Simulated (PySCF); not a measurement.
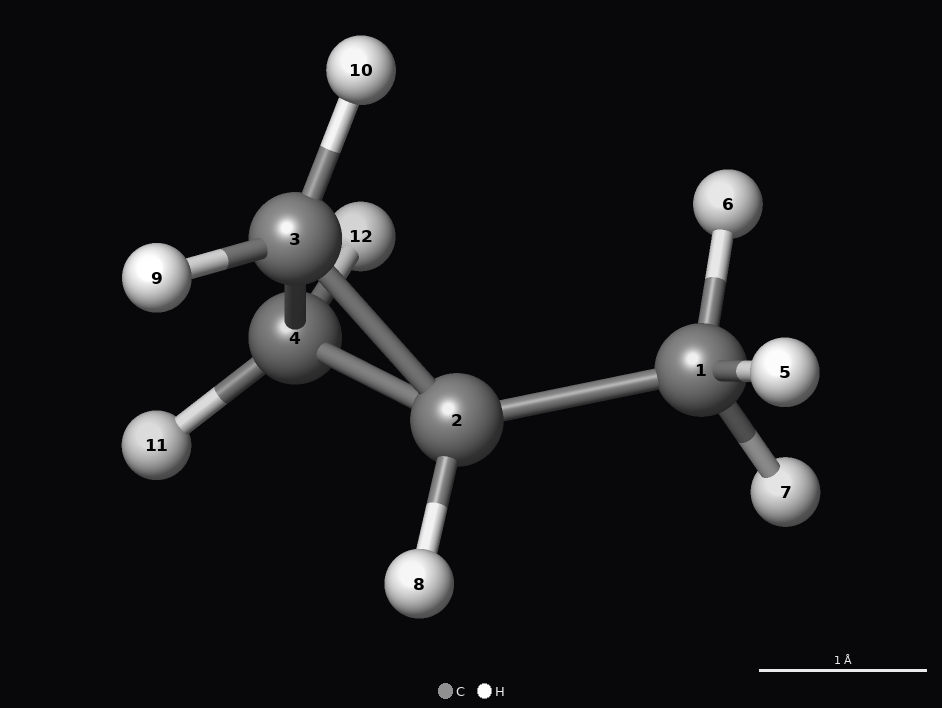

The computed structure is the end point of a PBE0-D3(BJ)/def2-SVP optimisation. No frequency run is at hand to confirm it as a minimum.

List the bonds and their lengths.

```
  bond  length (Å)   order
 C1–C2       1.505  single
 C1–H5       1.102  single
 C1–H6       1.102  single
 C1–H7       1.102  single
 C2–C3       1.501  single
 C2–C4       1.501  single
 C2–H8       1.096  single
 C3–C4       1.502  single
 C3–H9       1.093  single
C3–H10       1.094  single
C4–H11       1.093  single
C4–H12       1.094  single
```

Cost: the PBE0-D3(BJ)/def2-SVP geometry optimisation behind this (12 atoms in its input) needed 17 s of wall time on one thread (processor not recorded).
